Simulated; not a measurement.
## Slab bands of 3 layers of Ag on Au(111)

Wanted: the bands of 3 layers of Ag on Au(111), and its levels against the vacuum.

Calculated with an electronic-structure code; plane-wave DFT, PBE, built-in PAW, in the first sound run; inputs show where later runs differ.

## (1) Starting point

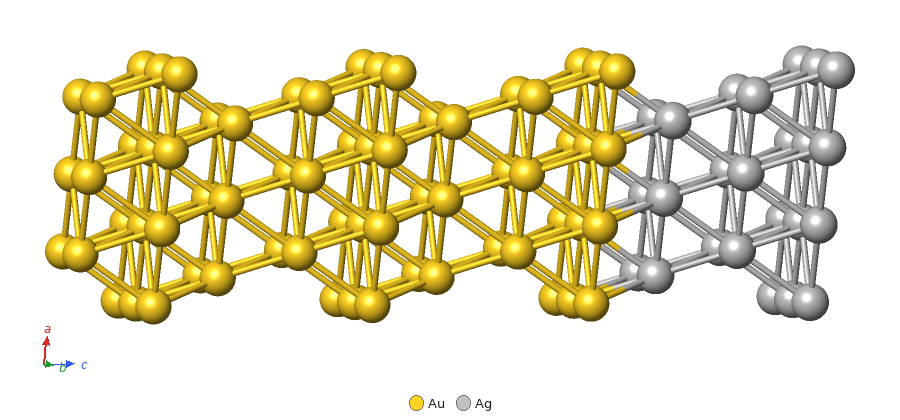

The cell as given, from the side, with the c axis across the page (gold yellow, silver light grey). 3×2×1 cells are drawn. Some periodic images of atoms are drawn too.

The cell holds 11 atoms: 8 Au and 3 Ag. Its edges and angles: a = 2.885 Å, b = 2.885 Å, c = 41.556 Å, α = 90.0°, β = 90.0°, γ = 60.0°. Vacuum lies along c.

## (2) Relaxation

The structure is relaxed first, because levels and dipoles at a surface follow the positions of the outer atoms.

Contents of input.yaml:

```yaml
crystal:
  lattice:
    - [2.8849956672, 0.0, 0.0]
    - [1.4424978336, 2.4984795376, 0.0]
    - [0.0, 0.0, 41.5558909829]
  atoms:
    - { symbol: Au, position: [0.6666666667, 0.6666666667, 0.216575792] }
    - { symbol: Au, position: [0.0, 0.0, 0.2732606336] }
    - { symbol: Au, position: [0.3333333333, 0.3333333333, 0.3299454752] }
    - { symbol: Au, position: [0.6666666667, 0.6666666667, 0.3866303168] }
    - { symbol: Au, position: [0.0, 0.0, 0.4433151584] }
    - { symbol: Au, position: [0.3333333333, 0.3333333333, 0.5] }
    - { symbol: Au, position: [0.6666666667, 0.6666666667, 0.5566848416] }
    - { symbol: Au, position: [0.0, 0.0, 0.6133696832] }
    - { symbol: Ag, position: [0.3333333333, 0.3333333333, 0.6700545248] }
    - { symbol: Ag, position: [0.6666666667, 0.6666666667, 0.7267393664] }
    - { symbol: Ag, position: [0.0, 0.0, 0.783424208] }
kpoints:
  mp_grid: { grid: [18, 18, 1] }
hamiltonian:
  xc: pbe
scf:
  occupations: { method: fermi_dirac, width: 0.1 }
  convergence: { dr2_threshold: 1.0e-08 }
efield:
  axis: 3
  dipole_correction: true
  ramp_position: 0.97
  ramp_width: 0.06
relax:
  f_tol: 0.01
  max_steps: 60
  constraints: [{ sites: [2, 3, 4, 5] }]
output:
  write_potential: true
  write_density: true
  volumetric_format: npy
```

On the command line:

```sh
> dft run input.yaml --threads 4 --pin off --max-ram 12288MiB --backend cpu --events-out ev --progress --plain --runs-dir out
```

Numbers of over 12 decimals in the logs are rounded to 6 here.

What it wrote:

```text
Engine: dft, aarch64-unknown-linux-gnu
Pseudopotentials: kind: paw
Pseudopotential: Au, paw, valence charge 19, recommended cutoff 420 eV (normal), Au.paw
Pseudopotential: Ag, paw, valence charge 19, recommended cutoff 420 eV (normal), Ag.paw
Functional definition: PBE
  parameter kappa = 0.804
  parameter beta = 0.066725
  exchange = pbe_x(kappa = kappa, mu = beta*pi^2/3)
  correlation = pbe_c(beta = beta)
Crystal: 11 atoms, lattice volume = 299.539 Å³
Basis set: ecut = 420 eV, 5851 PW (Γ), exchange–correlation on 40×40×576 points (8 copies of the dense FFT grid, shifted against one another)
Bands: 126, of which v1, the nominal top of the filled ones, is band 105 counted from 1 (104 counted from 0)
Symmetry: 6 space group operations
Space group: P3m1 (ITA 156), of the structure as read, at distance tolerance 6.7e-5 Å
k-points: 37 of 324 (time reversal used)
Non-local potential: Au, projectors of the file, l = 0: 3, l = 1: 2, l = 2: 2, l = 3: 1
Non-local potential: Ag, projectors of the file, l = 0: 3, l = 1: 2, l = 2: 2, l = 3: 1
PAW form: soft (Blöchl's): semilocal exchange-correlation on the pseudo side does not see the compensation charge
PAW one-centre angular grid: Au, 590 points (default); XC on 64 Gauss nodes
PAW one-centre angular grid: Ag, 590 points (default); XC on 64 Gauss nodes
Initial density: superposition of atomic densities (neutral atoms: chi_scale 0, normalization atom), corrected by the library's trained network
Initial wavefunctions: pseudopotential atomic-orbital guess
Functional: x = pbe(κ = 0.804, μ = 0.219515), c = pbe(β = 0.066725)
SCF iter   1: F=—  HF=-127965.555318 eV  |F-HF|=—  |Δ(HF+E_count)|=         —  Δρ=3.45e-3  dr2=3.07e0  ethr=1.77e-3  p=0.016 e·Å  D=9.59e-3 V/Å  ΔV_dip=-0.40 eV  dr2_dipole=2.17e-1  V_vac-E_F(+/−)=4.19/4.59 eV  ⟨swp⟩=6.2  Hψ=17659  notcnv=0  defer=246
efield: sawtooth ramp at fractional position 0.9700 (set: `efield.ramp_position`, or a place that a band, a saddle search or an elastic batch's reference lends), width 0.0600; the density the first Hamiltonian is built on has a dipole p = 0.016 e·Å; the dipole correction subtracts the counter field D = 9.59e-3 V/Å, which shifts the + side's vacuum level by -0.40 eV against the − side's; the planar-averaged density in the ramp window peaks in size at 8.5e-6 e/Å³
preconditioner: auto → LDOS  [metal: Δε(μ)=0.027 eV  Ē_g=10.046 eV  σ=0.100 eV  W_gap=0.07  n_scr=74 (ndim 8)  ℏωp=23.6 eV  f_vac=0.360  D(μ)=3.56/eV (n_scr^D=18)  β→1.0]
SCF iter   2: F=—  HF=-127965.516775 eV  |F-HF|=—  |Δ(HF+E_count)|=   3.85e-2  Δρ=1.35e-3  dr2=1.47e-2  ethr=1.47e-3  p=0.029 e·Å  D=1.77e-2 V/Å  ΔV_dip=-0.73 eV  dr2_dipole=4.15e-4  V_vac-E_F(+/−)=4.44/5.17 eV  ⟨swp⟩=1.6  Hψ=5471  notcnv=0  defer=272
SCF iter   3: F=—  HF=-127965.517662 eV  |F-HF|=—  |Δ(HF+E_count)|=   8.88e-4  Δρ=9.82e-4  dr2=7.91e-3  ethr=7.05e-6  p=0.026 e·Å  D=1.56e-2 V/Å  ΔV_dip=-0.65 eV  dr2_dipole=9.86e-5  V_vac-E_F(+/−)=4.45/5.10 eV  ⟨swp⟩=2.9  Hψ=8653  notcnv=0  defer=277
SCF iter   4: F=—  HF=-127965.516387 eV  |F-HF|=—  |Δ(HF+E_count)|=   1.28e-3  Δρ=3.18e-4  dr2=6.35e-4  ethr=3.79e-6  p=0.028 e·Å  D=1.70e-2 V/Å  ΔV_dip=-0.71 eV  dr2_dipole=2.32e-5  V_vac-E_F(+/−)=4.45/5.16 eV  ⟨swp⟩=2.3  Hψ=7177  notcnv=0  defer=277
SCF iter   5: F=—  HF=-127965.516251 eV  |F-HF|=—  |Δ(HF+E_count)|=   1.36e-4  Δρ=4.89e-5  dr2=2.28e-5  ethr=3.04e-7  p=0.028 e·Å  D=1.70e-2 V/Å  ΔV_dip=-0.71 eV  dr2_dipole=1.06e-5  V_vac-E_F(+/−)=4.45/5.16 eV  ⟨swp⟩=2.9  Hψ=7947  notcnv=0  defer=277
SCF iter   6: F=—  HF=-127965.516266 eV  |F-HF|=—  |Δ(HF+E_count)|=   1.48e-5  Δρ=1.63e-5  dr2=3.21e-6  ethr=1.09e-8  p=0.028 e·Å  D=1.70e-2 V/Å  ΔV_dip=-0.71 eV  dr2_dipole=2.36e-6  V_vac-E_F(+/−)=4.45/5.16 eV  ⟨swp⟩=2.4  Hψ=7328  notcnv=0  defer=277
SCF iter   7: F=—  HF=-127965.516702 eV  |F-HF|=—  |Δ(HF+E_count)|=   4.37e-4  Δρ=4.50e-6  dr2=1.47e-7  ethr=1.54e-9  p=0.028 e·Å  D=1.71e-2 V/Å  ΔV_dip=-0.71 eV  dr2_dipole=1.22e-7  V_vac-E_F(+/−)=4.45/5.16 eV  ⟨swp⟩=2.1  Hψ=6737  notcnv=0  defer=276
SCF iter   8: F=—  HF=-127965.516702 eV  |F-HF|=—  |Δ(HF+E_count)|=   2.24e-8  Δρ=1.73e-6  dr2=1.17e-8  ethr=4.78e-12  p=0.028 e·Å  D=1.71e-2 V/Å  ΔV_dip=-0.71 eV  dr2_dipole=7.84e-9  V_vac-E_F(+/−)=4.45/5.16 eV  ⟨swp⟩=10.8  Hψ=33497  notcnv=0
SCF iter   9: F=-127965.516702 eV  HF=-127965.516702 eV  |F-HF|=4.80e-9  |Δ(HF+E_count)|=   1.68e-8  Δρ=5.71e-7  dr2=2.05e-9  ethr=4.78e-12  p=0.028 e·Å  D=1.71e-2 V/Å  ΔV_dip=-0.71 eV  dr2_dipole=2.36e-10  V_vac-E_F(+/−)=4.45/5.16 eV  ⟨swp⟩=9.1  Hψ=28826  notcnv=0
SCF 1 converged in 9 iterations: F = -127965.516702 eV  dr2 = 2.05e-9
  greatest PAW one-centre occupation: 1.000 electrons in one spin orbital (limit 2), on the Ag atom at site 9 (counted from 0), in its partial waves of l = 0
relax step   1: F+E_penalty+E_count = -127965.51670236 eV  Δ(F+E_penalty+E_count) = +0.000e0 eV  max|allowed force component| = 4.909e-1 eV/Å  Δτ_max = 0.0000 Å  (9 SCF iters, accepted)
Initial density: handed on by an earlier stage of this run
Initial wavefunctions: those handed on with the density
iter 1 solved again at ethr=6.70e-5 eV; its pass at ethr=3.10e-3 eV (dr2=1.40e-1 eV) is discarded
SCF iter   1: F=—  HF=-127965.612934 eV  |F-HF|=—  |Δ(HF+E_count)|=         —  Δρ=5.04e-3  dr2=1.28e-1  ethr=6.70e-5  p=0.028 e·Å  D=1.71e-2 V/Å  ΔV_dip=-0.71 eV  dr2_dipole=4.83e-2  V_vac-E_F(+/−)=4.48/5.19 eV  ⟨swp⟩=2.1  Hψ=18331  notcnv=0  defer=353
efield: sawtooth ramp at fractional position 0.9700 (set: `efield.ramp_position`, or a place that a band, a saddle search or an elastic batch's reference lends), width 0.0600; the density the first Hamiltonian is built on has a dipole p = 0.028 e·Å; the dipole correction subtracts the counter field D = 1.71e-2 V/Å, which shifts the + side's vacuum level by -0.71 eV against the − side's; the planar-averaged density in the ramp window peaks in size at 9.6e-6 e/Å³
preconditioner: auto → LDOS  [metal: Δε(μ)=0.025 eV  Ē_g=10.029 eV  σ=0.100 eV  W_gap=0.06  n_scr=74 (ndim 8)  ℏωp=23.6 eV  f_vac=0.354  D(μ)=3.39/eV (n_scr^D=18)  β→1.0]
SCF iter   2: F=—  HF=-127965.615930 eV  |F-HF|=—  |Δ(HF+E_count)|=   3.00e-3  Δρ=3.78e-3  dr2=1.42e-1  ethr=6.15e-5  p=0.026 e·Å  D=1.57e-2 V/Å  ΔV_dip=-0.65 eV  dr2_dipole=7.94e-5  V_vac-E_F(+/−)=4.43/5.08 eV  ⟨swp⟩=2.4  Hψ=7454  notcnv=0  defer=353
SCF iter   3: F=—  HF=-127965.591750 eV  |F-HF|=—  |Δ(HF+E_count)|=   2.42e-2  Δρ=8.32e-4  dr2=5.55e-3  ethr=6.15e-5  p=0.031 e·Å  D=1.90e-2 V/Å  ΔV_dip=-0.79 eV  dr2_dipole=1.54e-4  V_vac-E_F(+/−)=4.47/5.26 eV  ⟨swp⟩=2.1  Hψ=7400  notcnv=0  defer=353
[...]
SCF iter   7: F=—  HF=-127965.628758 eV  |F-HF|=—  |Δ(HF+E_count)|=   4.43e-4  Δρ=8.04e-6  dr2=2.61e-7  ethr=1.09e-9  p=0.031 e·Å  D=1.88e-2 V/Å  ΔV_dip=-0.78 eV  dr2_dipole=7.60e-8  V_vac-E_F(+/−)=4.48/5.27 eV  ⟨swp⟩=2.7  Hψ=8619  notcnv=0  defer=356
SCF iter   8: F=—  HF=-127965.628758 eV  |F-HF|=—  |Δ(HF+E_count)|=   2.68e-7  Δρ=2.24e-6  dr2=2.07e-8  ethr=1.25e-10  p=0.031 e·Å  D=1.88e-2 V/Å  ΔV_dip=-0.78 eV  dr2_dipole=8.84e-10  V_vac-E_F(+/−)=4.48/5.27 eV  ⟨swp⟩=2.3  Hψ=6404  notcnv=0  defer=356
SCF iter   9: F=-127965.628758 eV  HF=-127965.628758 eV  |F-HF|=2.55e-9  |Δ(HF+E_count)|=   1.50e-8  Δρ=6.51e-7  dr2=1.99e-9  ethr=4.78e-12  p=0.031 e·Å  D=1.88e-2 V/Å  ΔV_dip=-0.78 eV  dr2_dipole=1.23e-11  V_vac-E_F(+/−)=4.48/5.27 eV  ⟨swp⟩=9.8  Hψ=30330  notcnv=0
SCF 3 converged in 9 iterations: F = -127965.628758 eV  dr2 = 1.99e-9
relax step   3: F+E_penalty+E_count = -127965.62875839 eV  Δ(F+E_penalty+E_count) = -3.733e-2 eV  max|allowed force component| = 1.537e-1 eV/Å  Δτ_max = 0.1957 Å  (9 SCF iters, accepted)
[...]
relax step   4: F+E_penalty+E_count = -127965.63708757 eV  Δ(F+E_penalty+E_count) = -8.329e-3 eV  max|allowed force component| = 1.515e-2 eV/Å  Δτ_max = 0.1245 Å  (9 SCF iters, accepted)
SCF iter   1: F=—  HF=-127965.636842 eV  |F-HF|=—  |Δ(HF+E_count)|=         —  Δρ=3.52e-4  dr2=4.52e-4  ethr=2.43e-6  p=0.031 e·Å  D=1.86e-2 V/Å  ΔV_dip=-0.77 eV  dr2_dipole=2.28e-6  V_vac-E_F(+/−)=4.49/5.27 eV  ⟨swp⟩=3.6  Hψ=9308  notcnv=0  defer=365
efield: sawtooth ramp at fractional position 0.9700 (set: `efield.ramp_position`, or a place that a band, a saddle search or an elastic batch's reference lends), width 0.0600; the density the first Hamiltonian is built on has a dipole p = 0.031 e·Å; the dipole correction subtracts the counter field D = 1.86e-2 V/Å, which shifts the + side's vacuum level by -0.77 eV against the − side's; the planar-averaged density in the ramp window peaks in size at 1.1e-5 e/Å³
preconditioner: auto → LDOS  [metal: Δε(μ)=0.004 eV  Ē_g=9.932 eV  σ=0.100 eV  W_gap=0.01  n_scr=74 (ndim 8)  ℏωp=23.6 eV  f_vac=0.344  D(μ)=3.49/eV (n_scr^D=18)  β→1.0]
SCF iter   2: F=—  HF=-127965.636777 eV  |F-HF|=—  |Δ(HF+E_count)|=   6.50e-5  Δρ=2.76e-4  dr2=5.11e-4  ethr=2.16e-7  p=0.031 e·Å  D=1.87e-2 V/Å  ΔV_dip=-0.78 eV  dr2_dipole=2.19e-4  V_vac-E_F(+/−)=4.49/5.27 eV  ⟨swp⟩=2.8  Hψ=8692  notcnv=0  defer=365
SCF iter   3: F=—  HF=-127965.636706 eV  |F-HF|=—  |Δ(HF+E_count)|=   7.11e-5  Δρ=5.35e-5  dr2=2.63e-5  ethr=2.16e-7  p=0.031 e·Å  D=1.85e-2 V/Å  ΔV_dip=-0.77 eV  dr2_dipole=1.72e-5  V_vac-E_F(+/−)=4.50/5.27 eV  ⟨swp⟩=2.0  Hψ=6599  notcnv=0  defer=365
SCF iter   4: F=—  HF=-127965.636708 eV  |F-HF|=—  |Δ(HF+E_count)|=   1.95e-6  Δρ=7.75e-5  dr2=1.78e-5  ethr=1.26e-8  p=0.031 e·Å  D=1.86e-2 V/Å  ΔV_dip=-0.77 eV  dr2_dipole=4.41e-7  V_vac-E_F(+/−)=4.49/5.27 eV  ⟨swp⟩=3.0  Hψ=8902  notcnv=0  defer=365
SCF iter   5: F=—  HF=-127965.637147 eV  |F-HF|=—  |Δ(HF+E_count)|=   4.40e-4  Δρ=6.86e-6  dr2=1.95e-7  ethr=8.53e-9  p=0.031 e·Å  D=1.85e-2 V/Å  ΔV_dip=-0.77 eV  dr2_dipole=6.74e-8  V_vac-E_F(+/−)=4.50/5.27 eV  ⟨swp⟩=2.1  Hψ=7753  notcnv=0  defer=365
SCF iter   6: F=-127965.637147 eV  HF=-127965.637147 eV  |F-HF|=2.58e-9  |Δ(HF+E_count)|=   3.45e-8  Δρ=1.39e-6  dr2=7.75e-9  ethr=4.78e-12  p=0.031 e·Å  D=1.85e-2 V/Å  ΔV_dip=-0.77 eV  dr2_dipole=2.16e-9  V_vac-E_F(+/−)=4.50/5.27 eV  ⟨swp⟩=8.6  Hψ=35650  notcnv=0
SCF 5 converged in 6 iterations: F = -127965.637147 eV  dr2 = 7.75e-9
relax step   5: F+E_penalty+E_count = -127965.63714736 eV  Δ(F+E_penalty+E_count) = -5.979e-5 eV  max|allowed force component| = 3.605e-3 eV/Å  Δτ_max = 0.0115 Å  (6 SCF iters, accepted)
NSCF: frozen V_eff on 37 k-points
the band table was solved once a step of the walk had ended and its energy, with any forces and stress, was formed, with the checks that follow a solve (23727 applications of the Hamiltonian). They found nothing against the state; the energy, forces and stress were not computed again (output.eigenvalues in the input reference)
WARN: The output density's exchange-correlation potential varies sharply where the density is thin. Do not read a vacuum level from v_tot or v_xc, or from such a field of the output density. On a cell that repeats whose density bears no net charge and no dipole along the vacuum's axis use v_es (v_loc + v_h of the components); under efield.dipole_correction with no amplitude use v_es + v_field, which holds any externa [...]
SCF converged after 6 iterations
Free energy (F): -127965.637147 eV
Harris-Foulkes:  -127965.637147 eV  (|F-HF|=2.58e-9)
Internal energy: -127965.524629 eV  (E = F + TS)
E sigma→0 (E₀):  -127965.580888 eV
Entropy (-TS):   -0.112519 eV (-10.229 meV/atom)
Fermi energy:    10.504407 eV
Dipole field:    D = 0.018472 V/Å  (p = 0.030577 e·Å, saw-weighted, corrected)
Work function:   Φ+ = 4.4963 eV   Φ− = 5.2640 eV
Levels:          The Fermi level and band energies are counted from a zero that moves with the ramp; work functions are not
--- Per-component energies (eV) ---
  E_band       = -4255.592582
  E_kinetic    = 6418.518256
  E_local      = -518205.999977  (includes V_loc(G=0)·N_el)
  E_nonlocal   = 834.719806
  E_hartree    = 256864.908531
  E_xc         = -2376.875695
  E_vxc        = -2904.012971  (∫ρ·V_xc dr)
  E_paw        = -89360.512732  (= ΣΔE_a)
  E_vpaw       = -4128.260661  (= ΣTr[D̂ρ^β])
  E_aug_tail   = 0.012585  (compensation charges beyond the density's cutoff)
  E_efield     = 0.000282  (sawtooth field / dipole correction)
  E_vefield    = -0.392058  (∫n·V_field dr)
  E_ewald      = 217859.704314
  E_smearing   = -0.112519  (= −TS)
  E_closure    = -0.000000  (closes the sum)
  Σ components = -127965.637147   (vs F -127965.637147, Δ=0.00e0)
--- Forces (eV/Å), atoms counted from 1 ---
  atom   1  Au     0.00000000     0.00000000     0.00039699
  atom   2  Au    -0.00000000     0.00000000    -0.00075763
  atom   3  Au    -0.00000000    -0.00000000    -0.39571404
  atom   4  Au    -0.00000000     0.00000000    -0.00123196
  atom   5  Au    -0.00000000     0.00000000    -0.00917842
  atom   6  Au     0.00000000    -0.00000000     0.40650257
  atom   7  Au    -0.00000000    -0.00000000     0.00020571
  atom   8  Au    -0.00000000    -0.00000000     0.00123720
  atom   9  Ag    -0.00000000    -0.00000000    -0.00360539
  atom  10  Ag     0.00000000    -0.00000000     0.00230472
  atom  11  Ag    -0.00000000    -0.00000000    -0.00018268
  max |Σ_I F_I| component: 2.29e-5 eV/Å
--- Band table (eV; the first three rows and the last of 37) ---
  k-point 0: bands = [... 101 lower, 7.9263, 8.1685, 8.1685, 8.3835, 8.3835, 8.5162, 8.5162, 8.8006, ... 17 higher]
  k-point 1: bands = [... 101 lower, 7.9276, 8.1405, 8.1707, 8.3067, 8.3856, 8.5193, 8.6562, 9.3316, ... 17 higher]
  k-point 2: bands = [... 101 lower, 7.9297, 8.1398, 8.1750, 8.3902, 8.5283, 8.5841, 9.2067, 9.9828, ... 17 higher]
  k-point 36: bands = [... 101 lower, 13.1613, 13.3000, 13.4848, 13.5889, 13.6803, 13.9724, 14.1914, 14.3379, ... 17 higher]
--- Relaxed structure (5 steps of the walk, 5 accepted, 0 SCFs on fresh bases) ---
  F+E_penalty+E_count = -127965.63714736 eV   max|allowed force component| = 3.605e-3 eV/Å
  atoms:
    - { symbol: Au, position: [0.666667, 0.666667, 0.210474] }
    - { symbol: Au, position: [-5.179303266835361e-18, 0, 0.270832] }
    - { symbol: Au, position: [0.333333, 0.333333, 0.329945] }
    - { symbol: Au, position: [0.666667, 0.666667, 0.386630] }
    - { symbol: Au, position: [0.0, 0.0, 0.443315] }
    - { symbol: Au, position: [0.333333, 0.333333, 0.5] }
    - { symbol: Au, position: [0.666667, 0.666667, 0.559376] }
    - { symbol: Au, position: [1.2595328275690135e-17, 0, 0.619277] }
    - { symbol: Ag, position: [0.333333, 0.333333, 0.677743] }
    - { symbol: Ag, position: [0.666667, 0.666667, 0.735496] }
    - { symbol: Ag, position: [2.2191692142348295e-17, 0, 0.793832] }
```

Elapsed: 3.1 min, on 4 threads of Arm Neoverse V2, shared host; peak memory 1.6 GiB; 12 min of CPU time.

The steps of the relaxation:

```
step  energy less that of the first step (eV)  largest force component (eV/Å)
   1                                   0.0000                          0.4909
   2                                  -0.0747                          0.1735
   3                                  -0.1121                          0.1537
   4                                  -0.1204                          0.0152
   5                                  -0.1204                          0.0036
```

The run keeps the 6 symmetry operations that it works with, so distortions that break them were not tested.

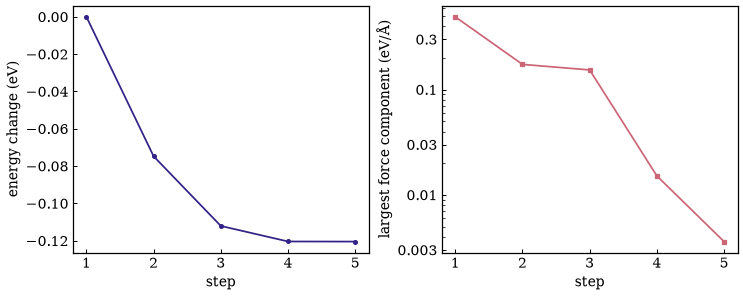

Energy and largest force along the relaxation.

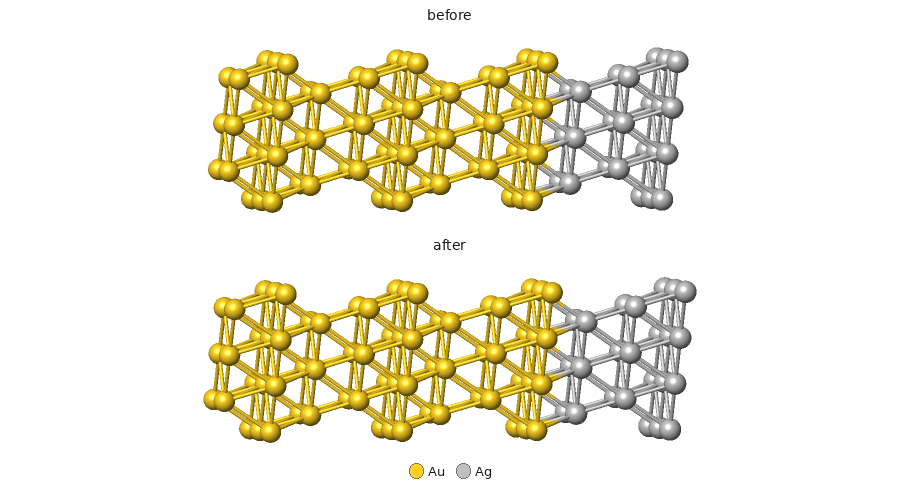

The structure before and after the relaxation, drawn at the same scale.

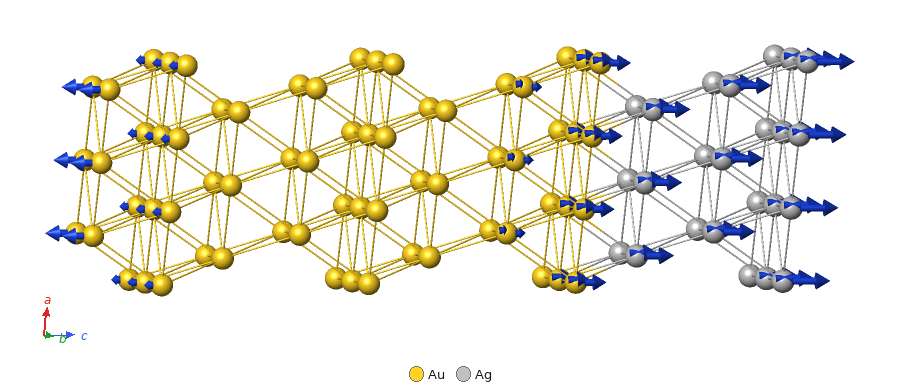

Displacements in the relaxation, exaggerated; the longest in the cell stands for 0.43 Å. 3×2×1 cells are drawn. Some periodic images of atoms are drawn too.

The atoms that moved most (Å):

```
atom     dx     dy      dz  length
Ag11  0.000  0.000   0.433   0.433
Ag10  0.000  0.000   0.364   0.364
 Ag9  0.000  0.000   0.320   0.320
 Au1  0.000  0.000  -0.254   0.254
 Au8  0.000  0.000   0.245   0.245
 Au7  0.000  0.000   0.112   0.112
 Au2  0.000  0.000  -0.101   0.101
```

Numbers from this step:

```yaml
energy_at_zero_smearing: -127965.5809 eV
work_function_upper_face: 4.496 eV
work_function_lower_face: 5.264 eV
dipole_along_the_normal: 0.03058 e·Å
step_between_the_vacuum_levels: -0.7676 eV
```

The relaxation took 5 steps and lowered the energy by 0.12 eV; the largest force on the free atoms ends at 0.0036 eV/Å.

The work function of the upper face is 4.50 eV.

(Part 1 of 3 ends here.)

[Logs are printed without paths, hosts, clocks, repeated set-up lines and the standing remarks that a program may print on its own settings, such as how far it seeks lower states.]

[Hosts, paths, dates, database ids (printed as entryN), source tags and the programs' standing remarks are cut or masked in the printed files.]

[Maps of the electrostatic potential energy from the program leave out the sawtooth potential of an applied field or a dipole correction, so their vacuum need not be flat; planar profiles and work functions include it.]
